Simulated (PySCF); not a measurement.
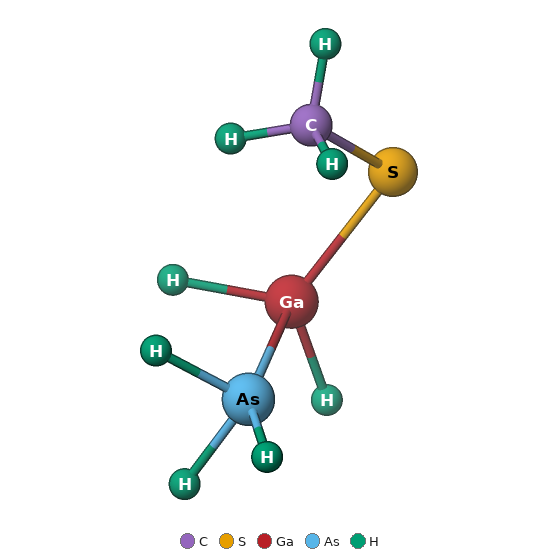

The geometry was computed by an optimisation with GFN2-xTB. No frequency run is at hand to confirm it as a minimum. Level of theory: PBE0/def2-SVPD, gas phase (PySCF 2.14.0). Excitations: vertical, linear response.

Q: Give the lowest vertical singlet excitation at this level.

A: 4.44 eV.

Q: Give the LUMO energy (Kohn–Sham orbital) at this level.

A: −1.21 eV.

Q: What is the mean static polarisability?

A: 102.8 bohr³.

Q: Give the dipole moment at this level.

A: 3.42 D.

The geometry is semi-empirical. Around As, Ga such bond lengths and angles can be off by a tenth of an ångström or more and by several degrees, and values that hang on the shape move with them.

Run time: the TDDFT PBE0/def2-SVPD run behind this (12 atoms in its input) took 25 s on one thread (processor not recorded).
